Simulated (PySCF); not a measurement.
C₄H₇O₂S (charge −1): excited-state calculation

C₄H₇O₂S, charge −1, computed with TDDFT PBE0/def2-SVPD, vertical, gas phase, core orbitals frozen in the response (PySCF 2.14.0).

The geometry comes from this level: GFN2-xTB.

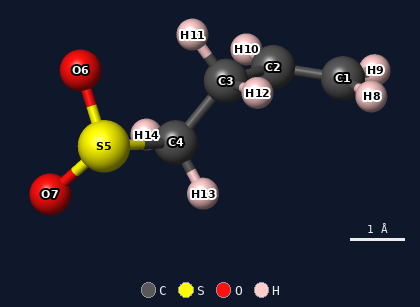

*The structure (ball-and-stick view, seen at a tilt; atoms are numbered from 1 in the order of the input).*

**Input file**
```
{"job": {"kind": "uv", "xc": "PBE0", "basis": "def2-SVPD", "nstates": 6, "ntriplets": 2}, "charge": -1, "multiplicity": 1}
C     -2.085968     0.990699    -1.079436
C     -1.434504     0.036851    -0.431751
C     -0.252434     0.247448     0.445908
C      0.992512    -0.356900    -0.178398
S      2.419943    -0.352079     1.146697
O      1.712871    -0.960577     2.312062
O      3.394751    -1.285090     0.511853
H     -1.818694     2.029962    -0.968277
H     -2.907310     0.782015    -1.748655
H     -1.725819    -0.998020    -0.573800
H     -0.388936    -0.249723     1.412467
H     -0.092352     1.313659     0.626209
H      1.338820     0.202902    -1.048241
H      0.846443    -1.401617    -0.448804
```

The first line tells a small driver script what to run in PySCF; the rest is the geometry in Å.

Run on 1 CPU thread, shared host.

Run as:
```bash
OMP_NUM_THREADS=1 python <driver script> task.json out
```

**What the program printed**
```
coarse grid: 12480 points
cycle   1  E = -704.0964152511  dE =  1.085e+00  |g| = 1.096e+00  |ddm| = 5.494e+00
cycle   2  E = -703.1451182930  dE =  9.513e-01  |g| = 2.356e+00  |ddm| = 8.263e+00
cycle   3  E = -704.3411368492  dE = -1.196e+00  |g| = 2.298e-01  |ddm| = 7.334e+00
cycle   4  E = -704.3518636834  dE = -1.073e-02  |g| = 1.256e-01  |ddm| = 6.105e-01
cycle   5  E = -704.3559275056  dE = -4.064e-03  |g| = 3.058e-02  |ddm| = 2.264e-01
cycle   6  E = -704.3561475654  dE = -2.201e-04  |g| = 9.951e-03  |ddm| = 6.622e-02
cycle   7  E = -704.3561692307  dE = -2.167e-05  |g| = 3.796e-03  |ddm| = 1.562e-02
cycle   8  E = -704.3561720532  dE = -2.823e-06  |g| = 1.316e-03  |ddm| = 5.968e-03
final grid: 116600 points
cycle   9  E = -704.4472817916  dE = -2.319e-05  |g| = 1.102e-02  |ddm| = 1.396e-01
cycle  10  E = -704.4472276245  dE =  5.417e-05  |g| = 1.901e-02  |ddm| = 4.307e-02
cycle  11  E = -704.4473097422  dE = -8.212e-05  |g| = 2.362e-03  |ddm| = 2.654e-02
cycle  12  E = -704.4473109845  dE = -1.242e-06  |g| = 3.026e-04  |ddm| = 3.331e-03
cycle  13  E = -704.4473109983  dE = -1.380e-08  |g| = 2.291e-04  |ddm| = 7.756e-04
cycle  14  E = -704.4473110084  dE = -1.014e-08  |g| = 4.815e-05  |ddm| = 2.781e-04
cycle  15  E = -704.4473110089  dE = -4.900e-10  |g| = 1.512e-05  |ddm| = 1.065e-04
```

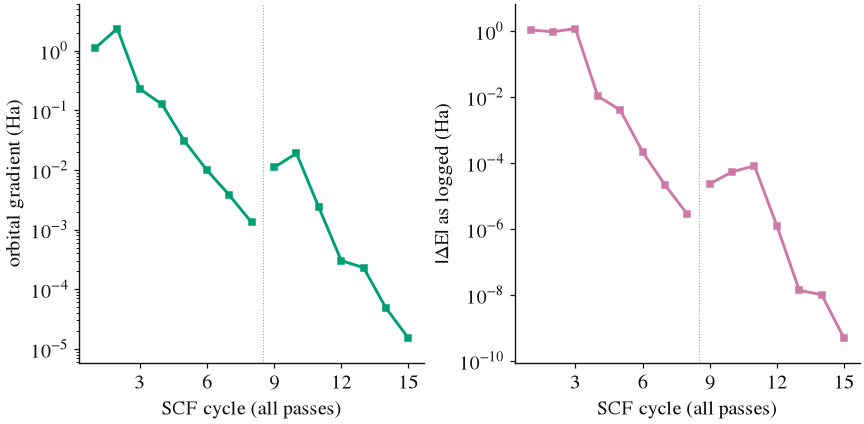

*Convergence of the self-consistent field: orbital gradient and size of the energy change against the SCF cycle. The dotted line marks the change from a coarse to the final integration grid.*

The first 8 cycles use a coarse grid, the final grid takes over at cycle 9, and the field converges after 15 cycles in all.

```
converged SCF energy = -704.4473110089

Static polarisability (au): isotropic 97.996, principal 79.300 80.793 133.895

Singlet excitations
state   eV       nm        f      main configurations
  1   3.4941    354.8   0.08775   H->L 0.98
  2   3.9203    316.3   0.01688   H->L+1 0.97
  3   4.2518    291.6   0.06904   H->L+2 0.93
  4   4.5441    272.8   0.01005   H->L+3 0.46, H->L+5 0.30, H->L+4 0.19
  5   4.6119    268.8   0.02828   H->L+4 0.63, H->L+5 0.35
  6   4.7245    262.4   0.03338   H->L+3 0.46, H->L+5 0.31, H->L+4 0.16

Triplet excitations (Tamm-Dancoff, eV): 3.2192 3.8341
```

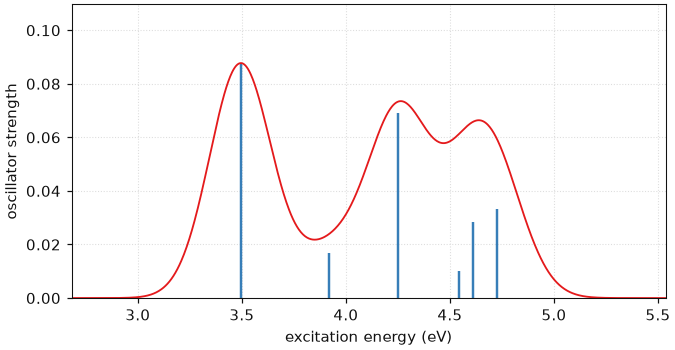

*Computed excitations as sticks (degenerate states added up, dark ones marked on the axis), with a Gaussian envelope of 0.35 eV full width at half maximum, scaled to the tallest.*

Of the 6 states the lowest lies at 3.49 eV (f = 0.088); the strongest line is at 3.49 eV, or 355 nm (f = 0.088).

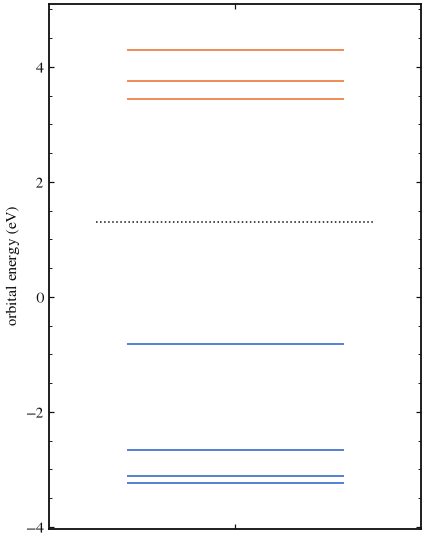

*Orbital energies near the frontier; the dotted line parts filled from empty levels, and levels within 0.02 eV of each other stand side by side.*

Highest filled −0.81 eV, lowest empty 3.43 eV, 4.24 eV apart.

**Results in brief**

- outcome: converged
- total energy: −704.447311 hartree
- HOMO: −0.81 eV
- LUMO: 3.43 eV
- mean polarisability: 98.00 a.u.
- lowest singlet excitation: 3.49 eV
- wall time: 39 s
- peak memory: 0.89 GiB

Hardware: one thread of Intel Xeon at 2.7 GHz. The machine was shared with other jobs.
